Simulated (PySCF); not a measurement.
```xyz
15

C    -2.6375    0.3676   -0.5569
S    -1.6288   -1.1354   -0.4266
C    -0.0649   -0.4711   -0.0318
C     0.3162    0.8066    0.1616
C     1.7295    0.8261    0.4588
C     2.2154   -0.4226    0.4490
C     1.1140   -1.3811    0.1328
H    -2.2360    1.0054   -1.3385
H    -2.6466    0.8818    0.3993
H    -3.6401    0.0439   -0.8172
H    -0.2945    1.6884    0.1107
H     2.2777    1.7308    0.6535
H     3.2271   -0.7340    0.6311
H     1.3095   -1.9475   -0.7798
H     0.9545   -2.1072    0.9322
```

Geometry: GFN2-xTB.

These are results of PBE0/pcSseg-1, SCF density, gas phase, non-relativistic in PySCF, not measurements.

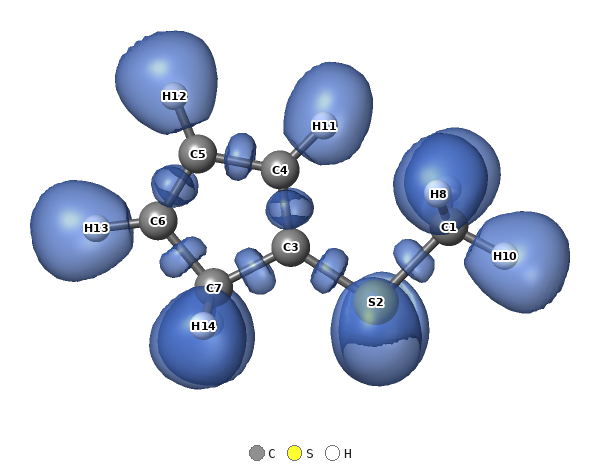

C$_{6}$H$_{8}$S (SMILES CSC1=CC=CC1). Isosurface of the electron localisation function at 0.8 (blue), seen across its widest extent. Core shells and regions of very low density are left out.

Q: Where are the electrons localised?

A: At this value the surface marks out five regions between bonded C–C atoms (shared pairs), two regions between bonded C–S atoms (shared pairs), eight regions around hydrogen nuclei and one lobe on S, pointing away from the bonds (lone pairs, which may merge into one lobe). Along the contacts the grid gives the following. C–C (1.34 Å): the ELF peaks at about 0.95 between the atoms; a multiple bond. C–S (1.74 Å): the ELF peaks at about 0.95 between the atoms: a covalent bond.

Cost: the PBE0/pcSseg-1 NMR shielding run behind this (15 atoms in its input) took 23 s (wall time) on one thread of Arm Neoverse V2, with a peak memory of 0.74 GiB. The host was shared with other jobs, which can slow a run.
